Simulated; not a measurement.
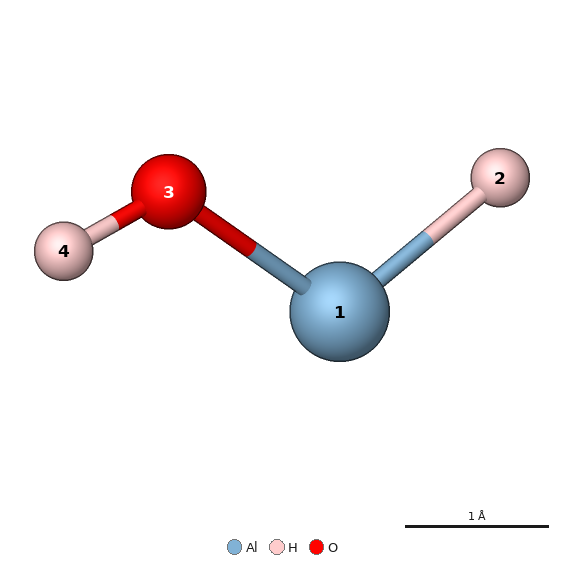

The atoms are numbered. The species is neutral and a spin doublet. The geometry was computed by an optimisation with PBE0-D4/def2-TZVP.

Give these bond angles: H2–Al1–O3, Al1–O3–H4.

```json
{"angle": "H2–Al1–O3", "degrees": "114.2"}
{"angle": "Al1–O3–H4", "degrees": "124.2"}
```

Time and hardware: the PBE0-D4/def2-TZVP relaxation behind this (4 atoms in its input) needed 4.7 s of wall time on 4 threads of AMD EPYC 7R13. The host was shared, so the time is rough. The program was a development build.
